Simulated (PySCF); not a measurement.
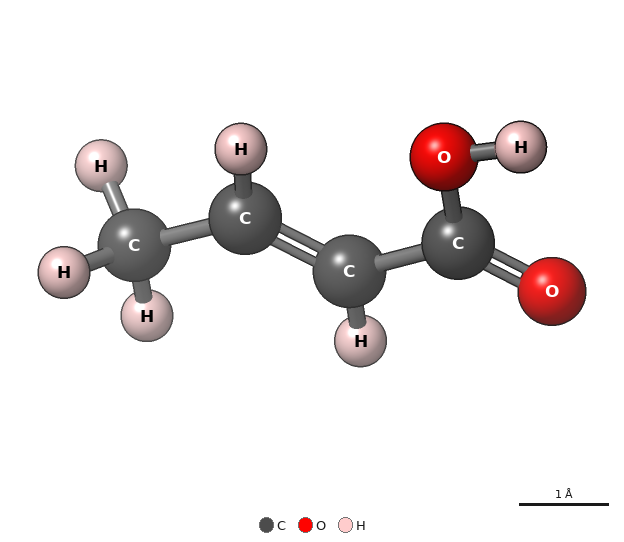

Depth is shown by fading: the farther an atom, the more it takes the colour of the background. Computed geometry: PBE0-D3(BJ)/def2-SVP optimisation. No frequency run is at hand to confirm it as a minimum. Masses are those of the most abundant isotopes; constants are for the rigid equilibrium geometry.

What kind of rotor is it, and what are its rotational constants in MHz?

Answer. An asymmetric top (Cs): A = 9990, B = 1940, C = 1641 MHz. Ray's parameter κ is −0.93, close to the prolate limit.

Run time: the PBE0-D3(BJ)/def2-SVP geometry optimisation behind this (12 atoms in its input) took 59 s of wall time on one thread of Arm Neoverse V1, with a peak memory of 0.46 GiB. The host was shared, so the time is rough.
